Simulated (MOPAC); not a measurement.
## B3H3O3: geometry relaxation (part 1 of 2)

B3H3O3, SMILES B1OBOBO1, computed with PM7, closed shell, dispersion built in (MOPAC 23.2.5).

The atoms were displaced at random from an optimised geometry.

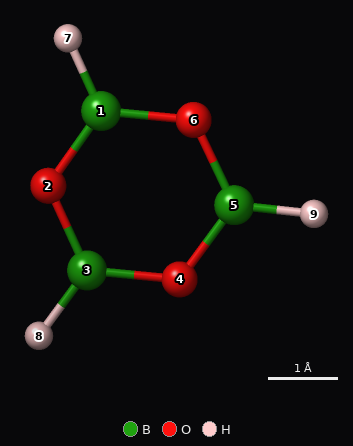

Figure 1. The structure as given in the input (ball-and-stick view, seen on its broad side; atoms are numbered from 1 in the order of the input). Bond lengths as drawn: B–H 1.18 to 1.20 Å and B–O 1.36 to 1.39 Å.

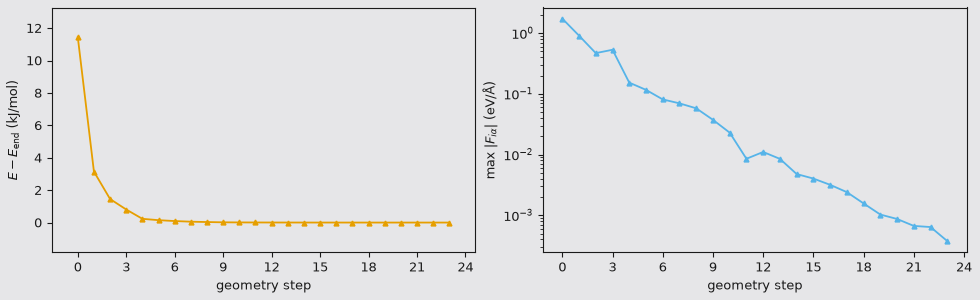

Figure 2. Progress of the relaxation, step by step (steps are counted from 0).

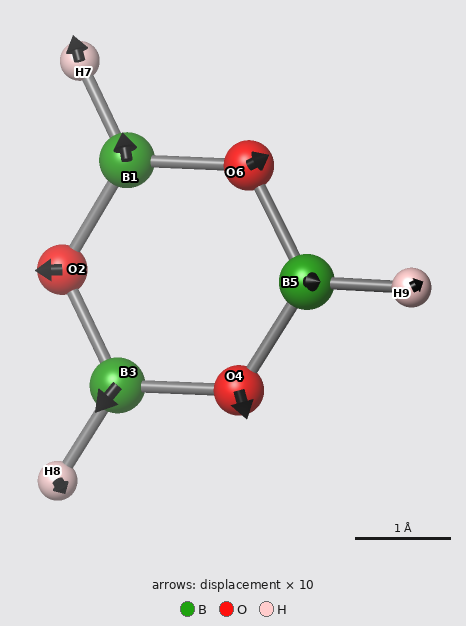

Figure 3. The starting structure with the displacements as black arrows, magnified 10 times (ball-and-stick view, seen at a tilt). The two geometries are laid on each other by the best rigid fit. The energy falls by 11.4 kJ/mol in 23 geometry steps. Largest force component: 1.7 eV/Å at the start, 0.00038 eV/Å at the end. The atom that moves furthest after the best rigid fit is B3 (0.038 Å). Largest moves by element: B 0.038 Å, O 0.032 Å, H 0.029 Å. Distances before and after: B1–O2 1.362 → 1.399 Å, B1–O6 1.367 → 1.399 Å, B3–H8 1.203 → 1.175 Å, B5–O6 1.391 → 1.399 Å. (Atoms are counted from 1 in the order of the input.)

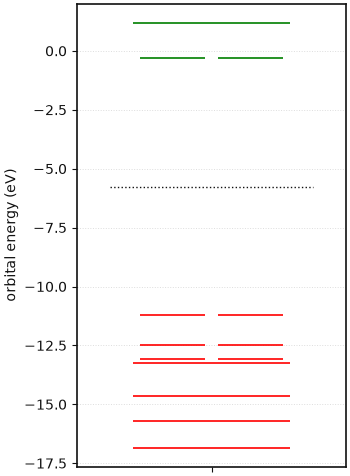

Figure 4. Orbital energies near the frontier; the dotted line parts filled from empty levels, and levels within 0.02 eV of each other stand side by side. Highest filled −11.22 eV, lowest empty −0.32 eV, 10.90 eV apart.

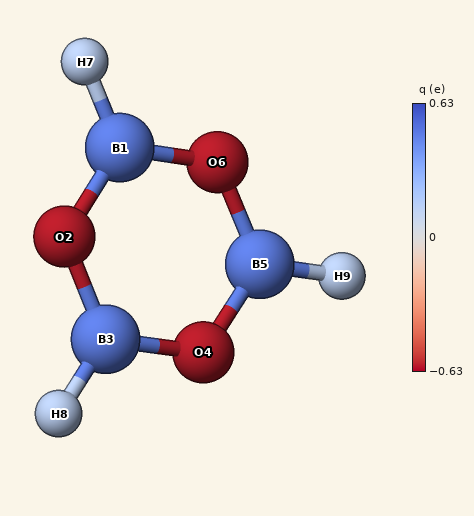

Figure 5. Mulliken charges, as the colour of each atom (ball-and-stick view, seen at a tilt; atoms are numbered from 1 in the order of the input). By element: B +0.47, O −0.60 and H +0.13 e.

The input that produced these results follows, with the program's output.

## The input (calc.mop)
```
PM7 PRECISE MULLIK CYCLES=300 SINGLET GNORM=0.02 DISP EF THREADS=1 AUX(PRECISION=6)
optimise of B3H3O3
B1OBOBO1
B      1.298068     0.116309    -0.434952
O      0.617212    -1.050595    -0.610573
B     -0.681702    -1.167172    -0.186101
O     -1.289741    -0.104946     0.425291
B     -0.618125     1.066197     0.639581
O      0.694607     1.170232     0.192112
H      2.413301     0.216447    -0.796915
H     -1.274319    -2.196121    -0.379530
H     -1.156178     1.976901     1.166779
```

Launch command:
```bash
mopac calc.mop
```

## The program's output
```
MOPAC v23.2.5
PM7 CALCULATION RESULTS

 *  PM7        - The PM7 Hamiltonian to be used
 *  SINGLET    - SPIN STATE DEFINED AS A SINGLET
 *  PRECISE    - TIGHTER CRITERIA TO BE USED
 *  EF         - USE EF ROUTINE FOR MINIMUM SEARCH
 *  THREADS=1  - MULTI-THREADING NOT USED
 *  CYCLES=    - DO A MAXIMUM OF 300 STEPS
 *  GNORM      - EXIT WHEN GRADIENT NORM DROPS BELOW 0.020
 *  AUX        - OUTPUT AUXILIARY INFORMATION
 *  DISP       - PRINT DISPERSION AND HYDROGEN BOND ENERGIES
 *  MULLIK     - THE MULLIKEN ANALYSIS TO BE PERFORMED
PM7 PRECISE MULLIK CYCLES=300 SINGLET GNORM=0.02 DISP EF THREADS=1 AUX(PRECISION=6)
 optimise of B3H3O3
 B1OBOBO1
   ATOM   CHEMICAL          X               Y               Z
  NUMBER   SYMBOL      (ANGSTROMS)     (ANGSTROMS)     (ANGSTROMS)

     1       B          1.29806800  *   0.11630900  *  -0.43495200  *
     2       O          0.61721200  *  -1.05059500  *  -0.61057300  *
     3       B         -0.68170200  *  -1.16717200  *  -0.18610100  *
     4       O         -1.28974100  *  -0.10494600  *   0.42529100  *
     5       B         -0.61812500  *   1.06619700  *   0.63958100  *
     6       O          0.69460700  *   1.17023200  *   0.19211200  *
     7       H          2.41330100  *   0.21644700  *  -0.79691500  *
     8       H         -1.27431900  *  -2.19612100  *  -0.37953000  *
     9       H         -1.15617800  *   1.97690100  *   1.16677900  *

          CARTESIAN COORDINATES

    NO.       ATOM           X           Y           Z

     1         B          1.2981      0.1163     -0.4350
     2         O          0.6172     -1.0506     -0.6106
     3         B         -0.6817     -1.1672     -0.1861
     4         O         -1.2897     -0.1049      0.4253
     5         B         -0.6181      1.0662      0.6396
     6         O          0.6946      1.1702      0.1921
     7         H          2.4133      0.2164     -0.7969
     8         H         -1.2743     -2.1961     -0.3795
     9         H         -1.1562      1.9769      1.1668

           Empirical Formula: H3 O3 B3  =     9 atoms

      MOLECULAR POINT GROUP   :   D3h

 SINGLET STATE CALCULATION

      RHF CALCULATION, NO. OF DOUBLY OCCUPIED LEVELS = 15

          Geometry optimization using EF

          DIAGONAL MATRIX USED AS START HESSIAN

 CYCLE:     1 TIME:   0.000 TIME LEFT:  2.00D  GRAD.:    82.443 HEAT: -284.0801
 CYCLE:     2 TIME:   0.008 TIME LEFT:  2.00D  GRAD.:    42.214 HEAT: -286.0629
 CYCLE:     3 TIME:   0.000 TIME LEFT:  2.00D  GRAD.:    24.680 HEAT: -286.4675
 CYCLE:     4 TIME:   0.000 TIME LEFT:  2.00D  GRAD.:    20.965 HEAT: -286.6219
 CYCLE:     5 TIME:   0.008 TIME LEFT:  2.00D  GRAD.:     8.401 HEAT: -286.7594
 CYCLE:     6 TIME:   0.000 TIME LEFT:  2.00D  GRAD.:     6.289 HEAT: -286.7793
 CYCLE:     7 TIME:   0.000 TIME LEFT:  2.00D  GRAD.:     3.983 HEAT: -286.7922
 CYCLE:     8 TIME:   0.008 TIME LEFT:  2.00D  GRAD.:     2.638 HEAT: -286.8016
 CYCLE:     9 TIME:   0.000 TIME LEFT:  2.00D  GRAD.:     2.868 HEAT: -286.8067
 CYCLE:    10 TIME:   0.000 TIME LEFT:  2.00D  GRAD.:     1.952 HEAT: -286.8109
 CYCLE:    11 TIME:   0.000 TIME LEFT:  2.00D  GRAD.:     0.987 HEAT: -286.8124
 CYCLE:    12 TIME:   0.008 TIME LEFT:  2.00D  GRAD.:     0.421 HEAT: -286.8132
 CYCLE:    13 TIME:   0.000 TIME LEFT:  2.00D  GRAD.:     0.434 HEAT: -286.8136
 CYCLE:    14 TIME:   0.000 TIME LEFT:  2.00D  GRAD.:     0.374 HEAT: -286.8140
 CYCLE:    15 TIME:   0.000 TIME LEFT:  2.00D  GRAD.:     0.250 HEAT: -286.8142
 CYCLE:    16 TIME:   0.008 TIME LEFT:  2.00D  GRAD.:     0.168 HEAT: -286.8143
 CYCLE:    17 TIME:   0.000 TIME LEFT:  2.00D  GRAD.:     0.143 HEAT: -286.8143
 CYCLE:    18 TIME:   0.000 TIME LEFT:  2.00D  GRAD.:     0.123 HEAT: -286.8144
 CYCLE:    19 TIME:   0.000 TIME LEFT:  2.00D  GRAD.:     0.083 HEAT: -286.8144
 CYCLE:    20 TIME:   0.000 TIME LEFT:  2.00D  GRAD.:     0.044 HEAT: -286.8144
 CYCLE:    21 TIME:   0.008 TIME LEFT:  2.00D  GRAD.:     0.031 HEAT: -286.8144
 CYCLE:    22 TIME:   0.000 TIME LEFT:  2.00D  GRAD.:     0.027 HEAT: -286.8144
 CYCLE:    23 TIME:   0.000 TIME LEFT:  2.00D  GRAD.:     0.024 HEAT: -286.8144
 CYCLE:    24 TIME:   0.000 TIME LEFT:  2.00D  GRAD.:     0.015 HEAT: -286.8144

     GRADIENT =  0.01534 IS LESS THAN CUTOFF =  0.02000

 -------------------------------------------------------------------------------
 PM7 PRECISE MULLIK CYCLES=300 SINGLET GNORM=0.02 DISP EF THREADS=1 AUX(PRECISION=6)
 optimise of B3H3O3
 B1OBOBO1

     GEOMETRY OPTIMISED USING EIGENVECTOR FOLLOWING (EF).
     SCF FIELD WAS ACHIEVED

                              PM7 CALCULATION

          FINAL HEAT OF FORMATION =       -286.81445 KCAL/MOL =   -1200.03166 KJ/MOL

          TOTAL ENERGY            =     -25438.49339 KCAL/MOL = ELECTRONIC ENERGY + CORE-CORE REPULSION
          ENERGY OF ATOMS         =      25152.09801 KCAL/MOL
                              SUM =       -286.39538 KCAL/MOL
          DISPERSION ENERGY       =         -0.41907 KCAL/MOL
                              SUM =       -286.81445 KCAL/MOL = FINAL HEAT OF FORMATION

          TOTAL ENERGY            =      -1103.11748 EV
          ELECTRONIC ENERGY       =      -3259.60038 EV
          CORE-CORE REPULSION     =       2156.48290 EV
          COSMO AREA              =        110.95 SQUARE ANGSTROMS
          COSMO VOLUME            =         98.18 CUBIC ANGSTROMS

          GRADIENT NORM           =          0.01534          =       0.00511 PER ATOM
          IONIZATION POTENTIAL    =         11.224828 EV
          HOMO LUMO ENERGIES (EV) =        -11.225 -0.320
          NO. OF FILLED LEVELS    =         15
          MOLECULAR WEIGHT        =         83.4519         POINT GROUP:  D3h

          MOLECULAR DIMENSIONS (Angstroms)

            Atom       Atom       Distance
            H     9    H     8     4.46678
            H     7    O     4     3.97198
            H     9    O     4     0.00024

          SCF CALCULATIONS        =         27

          WALL-CLOCK TIME         =      0.062 SECONDS
          COMPUTATION TIME        =      0.056 SECONDS

   ATOM   CHEMICAL          X               Y               Z
  NUMBER   SYMBOL      (ANGSTROMS)     (ANGSTROMS)     (ANGSTROMS)

     1       B          1.33115498  *   0.12173500  *  -0.43568512  *
     2       O          0.62482717  *  -1.06976641  *  -0.62922650  *
     3       B         -0.69880049  *  -1.19566959  *  -0.19541551  *
     4       O         -1.31557263  *  -0.11221719  *   0.43844622  *
     5       B         -0.62447462  *   1.08677653  *   0.64057172  *
     6       O          0.69856699  *   1.19480989  *   0.20021898  *
     7       H          2.44278871  *   0.22006533  *  -0.80289330  *
     8       H         -1.28562414  *  -2.19979355  *  -0.36151138  *
     9       H         -1.14912644  *   1.99254598  *   1.17400590  *

                             CARTESIAN COORDINATES

   1    B        1.331154982     0.121734996    -0.435685121
   2    O        0.624827171    -1.069766411    -0.629226495
   3    B       -0.698800491    -1.195669586    -0.195415507
   4    O       -1.315572631    -0.112217186     0.438446223
   5    B       -0.624474623     1.086776532     0.640571725
   6    O        0.698566986     1.194809886     0.200218977
   7    H        2.442788709     0.220065334    -0.802893300
   8    H       -1.285624138    -2.199793546    -0.361511376
   9    H       -1.149126437     1.992545979     1.174005895

           Empirical Formula: H3 O3 B3  =     9 atoms

      MOLECULAR POINT GROUP   :   D3h

                  EIGENVALUES
 -29.47329 -28.41821 -28.41813 -18.10162 -18.10144 -16.84492 -15.72245 -14.66010
 -13.25823 -13.08531 -13.08528 -12.47773 -12.47766 -11.22493 -11.22483  -0.31964
  -0.31962   1.19615   2.17436   2.17439   3.47052   3.56467   3.56470   4.20710
   4.96969   5.86231   5.86231

              NET ATOMIC CHARGES AND DIPOLE CONTRIBUTIONS

  ATOM NO.   TYPE          CHARGE      No. of ELECS.   s-Pop       p-Pop
    1          B           0.432316        2.5677     0.76952     1.79816
    2          O          -0.521076        6.5211     1.74675     4.77432
    3          B           0.432310        2.5677     0.76951     1.79818
    4          O          -0.521075        6.5211     1.74676     4.77431
    5          B           0.432314        2.5677     0.76952     1.79817
    6          O          -0.521087        6.5211     1.74675     4.77434
    7          H           0.088766        0.9112     0.91123
    8          H           0.088766        0.9112     0.91123
    9          H           0.088766        0.9112     0.91123
 DIPOLE           X         Y         Z       TOTAL
 POINT-CHG.     0.000    -0.000     0.000     0.000
 HYBRID        -0.000     0.000    -0.000     0.000
 SUM            0.000     0.000     0.000     0.000

          ATOMIC ORBITAL ELECTRON POPULATIONS

     Atom    s        px        py        pz
    1  B   0.76952   0.86257   0.53344   0.40216
    2  O   1.74675   1.47866   1.60822   1.68744
    3  B   0.76951   0.62480   0.79986   0.37352
    4  O   1.74676   1.70241   1.41931   1.65259
    5  B   0.76952   0.60635   0.74972   0.44210
    6  O   1.74675   1.49478   1.65197   1.62759
    7  H   0.91123
    8  H   0.91123
    9  H   0.91123

           MULLIKEN POPULATION ANALYSIS

        MULLIKEN POPULATIONS AND CHARGES

      NO.  ATOM   POPULATION      CHARGE
        1    B     2.527801      0.472199
        2    O     6.600342     -0.600342
        3    B     2.527810      0.472190
        4    O     6.600339     -0.600339
        5    B     2.527804      0.472196
        6    O     6.600353     -0.600353
        7    H     0.871851      0.128149
        8    H     0.871850      0.128150
        9    H     0.871850      0.128150

          Chemical-Potential Equalization

          Energy                    =                  NaN   kcal/mol
          Pot(1)                    =                  NaN   eV
          Dipole correction(1)      =                  NaN   au

 *                    *
 * JOB ENDED NORMALLY *
 *                    *

 TOTAL JOB TIME:             0.06 SECONDS

 == MOPAC DONE ==
```

## Trajectory as extended XYZ (Å, eV, eV/Å), 24 frames, from step=0 to step=23
```
9
Properties=species:S:1:pos:R:3:forces:R:3 step=0 energy=-12.31888
B     1.2981    0.1163   -0.4350    1.5120   0.3242  -0.3556
O     0.6172   -1.0506   -0.6106    0.2873  -1.1192  -0.5271
B    -0.6817   -1.1672   -0.1861   -0.8911  -1.7313  -0.4068
O    -1.2897   -0.1049    0.4253   -1.1310  -0.1286   0.4017
B    -0.6181    1.0662    0.6396   -0.0760   1.1919   0.3908
O     0.6946    1.1702    0.1921   -0.1001   1.0456   0.4380
H     2.4133    0.2164   -0.7969    0.0442  -0.0038  -0.0480
H    -1.2743   -2.1961   -0.3795    0.2483   0.5066   0.1417
H    -1.1562    1.9769    1.1668    0.1065  -0.0854  -0.0347
9
Properties=species:S:1:pos:R:3:forces:R:3 step=1 energy=-12.40486
B     1.3234    0.1230   -0.4440   -0.5652  -0.0503   0.3143
O     0.6231   -1.0781   -0.6230    0.2313   0.1247  -0.0817
B    -0.6951   -1.2070   -0.1987    0.0325   0.9078   0.3042
O    -1.3070   -0.1043    0.4349    0.0793  -0.2671  -0.1048
B    -0.6185    1.0974    0.6480   -0.0670  -0.6447  -0.2711
O     0.6947    1.1960    0.2052    0.3190  -0.0379  -0.1616
H     2.4146    0.2155   -0.7967    0.5722   0.0654  -0.2169
H    -1.2704   -2.1837   -0.3738   -0.3761  -0.5795  -0.0683
H    -1.1543    1.9762    1.1628   -0.2260   0.4817   0.2859
9
Properties=species:S:1:pos:R:3:forces:R:3 step=2 energy=-12.42241
B     1.3217    0.1233   -0.4233   -0.0002  -0.3531  -0.2584
O     0.6280   -1.0865   -0.6402   -0.0741   0.4679   0.2912
B    -0.6998   -1.1932   -0.1837    0.2937  -0.2462  -0.3344
O    -1.3118   -0.1118    0.4343   -0.0400   0.2016   0.1184
B    -0.6197    1.0898    0.6336   -0.3370   0.2095   0.2716
O     0.7005    1.2055    0.2050    0.0495  -0.0949  -0.0339
H     2.4248    0.2168   -0.8145    0.0607   0.0285   0.0324
H    -1.2759   -2.1974   -0.3755   -0.0774  -0.0336   0.0606
H    -1.1574    1.9925    1.1846    0.1246  -0.1797  -0.1475
9
Properties=species:S:1:pos:R:3:forces:R:3 step=3 energy=-12.42910
B     1.3186    0.1113   -0.4342    0.4082   0.5314   0.0227
O     0.6285   -1.0730   -0.6205   -0.0869  -0.2957  -0.1147
B    -0.6948   -1.1931   -0.2039   -0.3115  -0.1234   0.1500
O    -1.3119   -0.1098    0.4377    0.0112  -0.1107  -0.0711
B    -0.6254    1.0891    0.6451    0.1646   0.0511  -0.0561
O     0.7028    1.2020    0.1991   -0.1965  -0.1437   0.0265
H     2.4289    0.2181   -0.8167   -0.0549  -0.0168   0.0373
H    -1.2790   -2.2048   -0.3725    0.0332   0.1274   0.0160
H    -1.1569    1.9920    1.1791    0.0326  -0.0196  -0.0106
```
